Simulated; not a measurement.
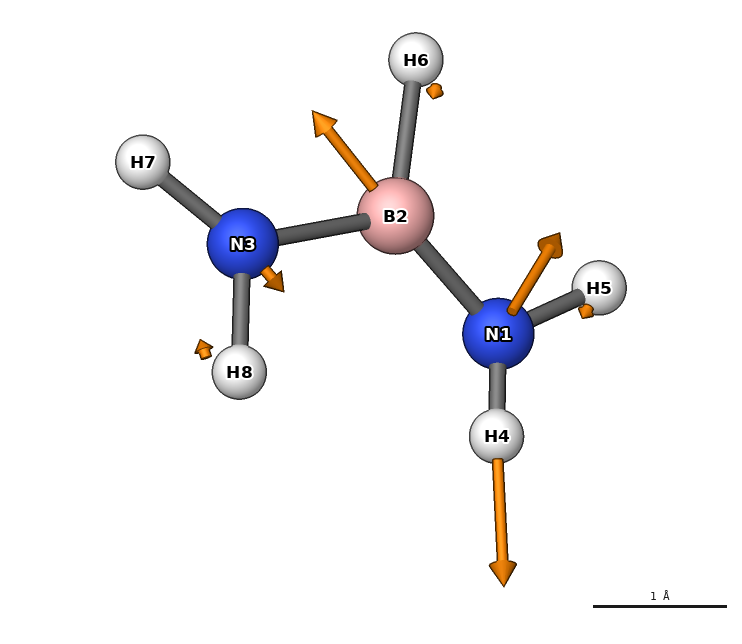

Arrows show the forces on the atoms, 0.08 Å of arrow for 1 eV/Å; forces under a tenth of the largest aren't drawn. Level of theory: CAM-B3LYP-D4/def2-TZVPP.

On which atom is the force largest, and how large is it?

Answer. On H4: 12.83 eV/Å.

Along which bond is the force strongest?

Answer. N1–H4, now 0.845 Å: the forces push its atoms apart, so a first step downhill lengthens it.

List the force components in the frame of the picture (x right, y up, z towards the viewer), in eV/Å.

```
atom     Fx      Fy     Fz
  N1   4.58    7.55  −6.86
  B2  −5.89    7.44   1.58
  N3   1.94   −2.27  −0.11
  H4   0.59  −12.09   4.28
  H5  −0.62   −1.13   0.69
  H6  −0.33   −1.25   0.90
  H7   0.34   −0.06  −0.03
  H8  −0.61    1.80  −0.44
```

Run time: the CAM-B3LYP-D4/def2-TZVPP run behind this (8 atoms in its input) needed 1.4 s of wall time on 4 threads (processor not recorded). The program was a development build.
